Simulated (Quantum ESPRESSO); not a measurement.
# 2H-MoSe2, 1 layer, stepped through biaxial strain, part 2 of 7

What law, if any, do the results for 2H-MoSe2, 1 layer follow against biaxial strain?

Quantum ESPRESSO 7.5; plane-wave DFT, PBE, GBRV ultrasoft pseudopotentials.

So far. Step 2 (Relaxing cell and ions of the reference):  The last row is no step: it is a fresh SCF in the final cell with a new plane-wave basis, +0 meV from the row before.

### 3. Relaxing the ions, -4 %

The input, m0.relax.in:

```
&control
  prefix = 'm0.relax'
  outdir = './out'
  pseudo_dir = './pseudo'
  nstep = 40
  forc_conv_thr = 0.0003
  calculation = 'relax'
  tstress = .true.
/
&system
  ibrav = 0
  nat = 3
  ntyp = 2
  ecutwfc = 50
  ecutrho = 250
  occupations = 'smearing'
  smearing = 'fd'
  degauss = 0.002
/
&electrons
  conv_thr = 1e-09
  mixing_beta = 0.4
  electron_maxstep = 120
  mixing_mode = 'plain'
/
&ions
/
ATOMIC_SPECIES
  Se  78.9710  se_pbe_v1.uspp.F.UPF
  Mo  95.9500  mo_pbe_v1.uspp.F.UPF
CELL_PARAMETERS angstrom
  3.18560168544000 0.00000000000000 0.00000000000000
  -1.59280084224000 2.75881198560000 0.00000000000000
  0.00000000000000 0.00000000000000 18.53106367400000
ATOMIC_POSITIONS crystal
  Se  0.333333333300 0.666666666700 0.409929384600
  Mo  0.000000000000 0.000000000000 0.500000000000
  Se  0.333333333300 0.666666666700 0.590070615400
K_POINTS automatic
  12 12 1 0 0 0
```

Started as:

```
OMP_NUM_THREADS=1 mpirun -n 4 pw.x -nk 4 -in m0.relax.in > m0.relax.out
```

Log:

```text
[banner, memory and clock lines left out]
Program PWSCF v.7.5 starts
[citation notice left out]

[...]
Message from routine setup:
[...]
bravais-lattice index     =            0
     lattice parameter (alat)  =       6.0199  a.u.
     unit-cell volume          =    1099.0325 (a.u.)^3
     number of atoms/cell      =            3
     number of atomic types    =            2
     number of electrons       =        26.00
     number of Kohn-Sham states=           17
     kinetic-energy cutoff     =      50.0000  Ry
     charge density cutoff     =     250.0000  Ry
     scf convergence threshold =      1.0E-09
     mixing beta               =       0.4000
     number of iterations used =            8  plain     mixing
     energy convergence thresh.=      1.0E-04
     force convergence thresh. =      3.0E-04
     Exchange-correlation= SLA  PW   PBE  PBE
                           (   1   4   3   4   0   0   0)
     nstep                     =           40

[...]
PseudoPot. # 1 for Se read from file:
     ./pseudo/se_pbe_v1.uspp.F.UPF
     Pseudo is Ultrasoft + core correction, Zval =  6.0
     Generated by new atomic code, or converted to UPF format
     Using radial grid of  877 points,  6 beta functions with:
                l(1) =   0
                l(2) =   0
                l(3) =   1
                l(4) =   1
                l(5) =   2
                l(6) =   2
     Q(r) pseudized with  8 coefficients,  rinner =    1.300   1.300   1.300
                                                       1.300   1.300

     PseudoPot. # 2 for Mo read from file:
     ./pseudo/mo_pbe_v1.uspp.F.UPF
     Pseudo is Ultrasoft + core correction, Zval = 14.0
     Generated by new atomic code, or converted to UPF format
     Using radial grid of  889 points,  6 beta functions with:
                l(1) =   0
                l(2) =   0
                l(3) =   1
                l(4) =   1
                l(5) =   2
                l(6) =   2
     Q(r) pseudized with  6 coefficients,  rinner =    1.000   1.000   1.000
                                                       1.000   1.000

     atomic species   valence    mass     pseudopotential
     Se                6.00    78.97100     Se( 1.00)
     Mo               14.00    95.95000     Mo( 1.00)

     12 Sym. Ops. (no inversion) found

[...]
number of k points=    19  Fermi-Dirac smearing, width (Ry)=  0.0020
[...]
Dense  grid:    73293 G-vectors     FFT dimensions: (  32,  32, 180)

     Smooth grid:    52579 G-vectors     FFT dimensions: (  27,  27, 160)

     Initial potential from superposition of free atoms

     starting charge      25.9988, renormalised to      26.0000

     negative rho (up, down):  2.225E-03 0.000E+00
     Starting wfcs are   21 randomized atomic wfcs

     per-process dynamical memory:    57.8 Mb

     Self-consistent Calculation

     iteration #  1     ecut=    50.00 Ry     beta= 0.40
     Davidson diagonalization with overlap
     ethr =  1.00E-02,  avg # of iterations =  2.0

     negative rho (up, down):  2.286E-03 0.000E+00

     total energy              =    -226.56566736 Ry
     estimated scf accuracy    <       0.28999518 Ry

     iteration #  2     ecut=    50.00 Ry     beta= 0.40
[...]
negative rho (up, down):  2.194E-03 0.000E+00

[...]
total energy              =    -226.59462139 Ry
     estimated scf accuracy    <       0.76050951 Ry

     iteration #  3     ecut=    50.00 Ry     beta= 0.40
[...]
negative rho (up, down):  2.201E-03 0.000E+00

[...]
total energy              =    -226.67909521 Ry
     estimated scf accuracy    <       0.00905999 Ry

     iteration #  4     ecut=    50.00 Ry     beta= 0.40
[...]
negative rho (up, down):  2.223E-03 0.000E+00

[...]
total energy              =    -226.68123423 Ry
     estimated scf accuracy    <       0.00652343 Ry

     iteration #  5     ecut=    50.00 Ry     beta= 0.40
[...]
negative rho (up, down):  2.236E-03 0.000E+00

[...]
total energy              =    -226.68208295 Ry
     estimated scf accuracy    <       0.00026014 Ry

     iteration #  6     ecut=    50.00 Ry     beta= 0.40
[...]
negative rho (up, down):  2.241E-03 0.000E+00

[...]
total energy              =    -226.68218689 Ry
     estimated scf accuracy    <       0.00001614 Ry

     iteration #  7     ecut=    50.00 Ry     beta= 0.40
[...]
negative rho (up, down):  2.246E-03 0.000E+00

[...]
total energy              =    -226.68219598 Ry
     estimated scf accuracy    <       0.00000223 Ry

     iteration #  8     ecut=    50.00 Ry     beta= 0.40
[...]
negative rho (up, down):  2.247E-03 0.000E+00

[...]
total energy              =    -226.68219656 Ry
     estimated scf accuracy    <       0.00000012 Ry

     iteration #  9     ecut=    50.00 Ry     beta= 0.40
[...]
negative rho (up, down):  2.248E-03 0.000E+00

[...]
total energy              =    -226.68219669 Ry
     estimated scf accuracy    <       0.00000003 Ry

     iteration # 10     ecut=    50.00 Ry     beta= 0.40
[...]
negative rho (up, down):  2.249E-03 0.000E+00

[...]
total energy              =    -226.68219670 Ry
     estimated scf accuracy    <          2.4E-09 Ry

     iteration # 11     ecut=    50.00 Ry     beta= 0.40
[...]
negative rho (up, down):  2.249E-03 0.000E+00

[...]
End of self-consistent calculation

          k = 0.0000 0.0000 0.0000 (  6583 PWs)   bands (ev):

   -60.2075 -34.4474 -34.1428 -34.1428 -14.1642 -13.0907  -5.2927  -1.6800
    -1.5826  -1.5826  -0.4875  -0.4875  -0.0727   3.7674   3.7674   4.0227
     4.0227

          k = 0.0000 0.0962 0.0000 (  6557 PWs)   bands (ev):

   -60.2050 -34.4419 -34.1683 -34.1485 -14.0533 -13.0291  -5.1601  -1.9251
    -1.8519  -1.4699  -0.6654  -0.4149  -0.0750   3.4475   3.4902   3.8500
     3.9232

[...]
the Fermi energy is     1.0962 ev

!    total energy              =    -226.68219670 Ry
     estimated scf accuracy    <          2.3E-10 Ry
     smearing contrib. (-TS)   =      -0.00000000 Ry
     internal energy E=F+TS    =    -226.68219670 Ry

     The total energy is F=E-TS. E is the sum of the following terms:
     one-electron contribution =    -961.82122145 Ry
     hartree contribution      =     482.92945474 Ry
     xc contribution           =     -79.00053253 Ry
     ewald contribution        =     331.21010254 Ry

     convergence has been achieved in  11 iterations

     negative rho (up, down):  2.249E-03 0.000E+00

     Forces acting on atoms (cartesian axes, Ry/au):

     atom    1 type  1   force =     0.00000000    0.00000000   -0.03326867
     atom    2 type  2   force =     0.00000000    0.00000000    0.00000000
     atom    3 type  1   force =     0.00000000    0.00000000    0.03326867

     Total force =     0.047049     Total SCF correction =     0.000009

     Computing stress (Cartesian axis) and pressure

     negative rho (up, down):  2.249E-03 0.000E+00
          total   stress  (Ry/bohr**3)                   (kbar)     P=       39.22
   0.00030476  -0.00000000   0.00000000           44.83       -0.00        0.00
  -0.00000000   0.00030476   0.00000000           -0.00       44.83        0.00
   0.00000000  -0.00000000   0.00019040            0.00       -0.00       28.01

     BFGS Geometry Optimization
     Energy error            =      2.2E-03 Ry
     Gradient error          =      3.3E-02 Ry/Bohr

     number of scf cycles    =   1
     number of bfgs steps    =   0

     energy             new  =    -226.6821967003 Ry

     new trust radius        =       0.0332686666 bohr
     new conv_thr            =       0.0000000010 Ry

ATOMIC_POSITIONS (crystal)
Se               0.3333333333        0.6666666667        0.4089793571
Mo               0.0000000000        0.0000000000        0.5000000000
Se               0.3333333333        0.6666666667        0.5910206429

[...]
NEW-OLD atomic charge density approx. for the potential

     negative rho (up, down):  2.235E-03 0.000E+00

     per-process dynamical memory:    62.1 Mb

[...]
!    total energy              =    -226.68399074 Ry
[...]
Total force =     0.029348     Total SCF correction =     0.000035
[...]
number of bfgs steps    =   1
[...]
energy             new  =    -226.6839907412 Ry
[...]
new trust radius        =       0.0365955332 bohr
[...]
!    total energy              =    -226.68502603 Ry
[...]
Total force =     0.010818     Total SCF correction =     0.000020
[...]
number of bfgs steps    =   2
[...]
energy             new  =    -226.6850260252 Ry
[...]
new trust radius        =       0.0213645745 bohr
[...]
!    total energy              =    -226.68519539 Ry
[...]
Total force =     0.000445     Total SCF correction =     0.000013
[...]
number of bfgs steps    =   3
[...]
energy             new  =    -226.6851953878 Ry
[...]
new trust radius        =       0.0009162141 bohr
[...]
Self-consistent Calculation

     iteration #  1     ecut=    50.00 Ry     beta= 0.40
     Davidson diagonalization with overlap
     ethr =  1.00E-06,  avg # of iterations =  2.0

     Threshold (ethr) on eigenvalues was too large:
     Diagonalizing with lowered threshold

     Davidson diagonalization with overlap
     ethr =  2.98E-10,  avg # of iterations =  5.3

     negative rho (up, down):  2.230E-03 0.000E+00

     total energy              =    -226.68519563 Ry
     estimated scf accuracy    <       0.00000013 Ry

[...]
iteration #  6     ecut=    50.00 Ry     beta= 0.40
[...]
negative rho (up, down):  2.231E-03 0.000E+00

[...]
End of self-consistent calculation

          k = 0.0000 0.0000 0.0000 (  6583 PWs)   bands (ev):

   -60.1938 -34.4161 -34.1052 -34.1052 -14.0061 -13.0650  -5.1408  -1.7669
    -1.3063  -1.3063  -0.2579  -0.2579  -0.1751   3.7708   3.7708   3.9344
     3.9344

          k = 0.0000 0.0962 0.0000 (  6557 PWs)   bands (ev):

   -60.1913 -34.4110 -34.1299 -34.1108 -13.8967 -12.9993  -5.0059  -1.9465
    -1.5803  -1.1956  -0.4341  -0.2612  -0.1653   3.3962   3.4387   3.7687
     3.9103

[...]
the Fermi energy is     1.2279 ev

!    total energy              =    -226.68519568 Ry
     estimated scf accuracy    <          2.6E-12 Ry
     smearing contrib. (-TS)   =      -0.00000000 Ry
     internal energy E=F+TS    =    -226.68519568 Ry

     The total energy is F=E-TS. E is the sum of the following terms:
     one-electron contribution =    -949.25407257 Ry
     hartree contribution      =     476.68244797 Ry
     xc contribution           =     -78.92135894 Ry
     ewald contribution        =     324.80778786 Ry

     convergence has been achieved in   6 iterations

     negative rho (up, down):  2.231E-03 0.000E+00

     Forces acting on atoms (cartesian axes, Ry/au):

     atom    1 type  1   force =    -0.00000000    0.00000000   -0.00000603
     atom    2 type  2   force =     0.00000000    0.00000000    0.00000000
     atom    3 type  1   force =     0.00000000    0.00000000    0.00000603

     Total force =     0.000009     Total SCF correction =     0.000002
     SCF correction compared to forces is large: reduce conv_thr to get better values

     Computing stress (Cartesian axis) and pressure

     negative rho (up, down):  2.231E-03 0.000E+00
          total   stress  (Ry/bohr**3)                   (kbar)     P=       22.84
   0.00023320  -0.00000000   0.00000000           34.31       -0.00        0.00
  -0.00000000   0.00023320   0.00000000           -0.00       34.31        0.00
   0.00000000  -0.00000000  -0.00000068            0.00       -0.00       -0.10

     Energy error            =      2.9E-07 Ry
     Gradient error          =      6.0E-06 Ry/Bohr

     bfgs converged in   5 scf cycles and   4 bfgs steps
     (criteria: energy <  1.0E-04 Ry, force <  3.0E-04 Ry/Bohr)

     End of BFGS Geometry Optimization

     Final energy             =    -226.6851956821 Ry

     File ./out/m0.relax.bfgs deleted, as requested
Begin final coordinates

ATOMIC_POSITIONS (crystal)
Se               0.3333333333        0.6666666667        0.4072980716
Mo              -0.0000000000       -0.0000000000        0.5000000000
Se               0.3333333333        0.6666666667        0.5927019284
End final coordinates

[...]
```

Wall time 82 s (4 MPI ranks of Arm Neoverse V1, shared host); peak memory 0.56 GiB; 5.4 min of CPU time.

The steps of the relaxation:

```
step  energy less that of the first step (eV)  largest force (eV/Å)
   1                                   0.0000                0.8554
   2                                  -0.0244                0.5336
   3                                  -0.0385                0.1967
   4                                  -0.0408                0.0081
   5                                  -0.0408                0.0002
```

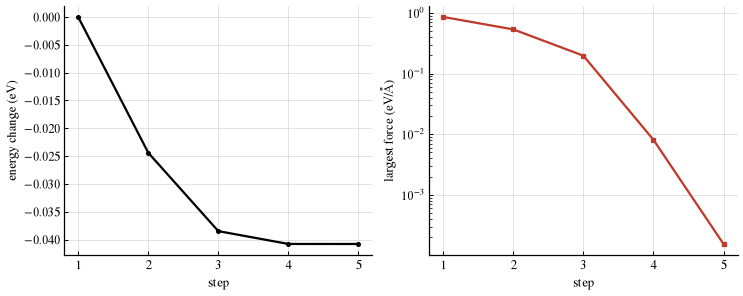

Energy and largest force along the relaxation.

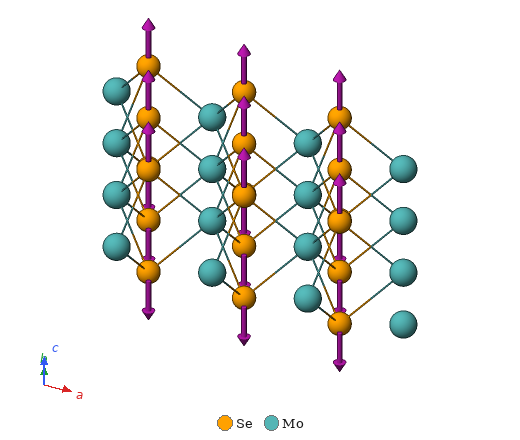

Displacements in the relaxation, exaggerated; the longest in the cell stands for 0.05 Å. Bonds to atoms that aren't drawn are left out. 3×3×1 cells are drawn. Some periodic images of atoms are drawn too.

The atoms that moved most (Å):

```
atom     dx     dy      dz  length
 Se1  0.000  0.000  -0.049   0.049
 Se3  0.000  0.000   0.049   0.049
```

The relaxed structure:

```xyz
3
Lattice="3.1856 0.0000 0.0000 -1.5928 2.7588 0.0000 0.0000 0.0000 18.5311" Properties=species:S:1:pos:R:3
Se    0.0000    1.8392    7.5477
Mo    0.0000    0.0000    9.2655
Se    0.0000    1.8392   10.9834
```

The relaxation lowers the energy by 14 meV an atom.

This step gave:

```
free energy  : -3084.2092 eV
Fermi energy : 1.228 eV
```

[end of part 2 of 7]

[Logs are printed without paths, hosts, clocks, repeated set-up lines and the standing remarks that a program may print on its own settings, such as how far it seeks lower states.]

[Hosts, paths, dates, database ids (printed as entryN), source tags and the programs' standing remarks are cut or masked in the printed files.]

[Maps of the electrostatic potential energy from the unnamed code leave out the sawtooth potential of an applied field or a dipole correction, so their vacuum need not be flat; planar profiles and work functions include it.]
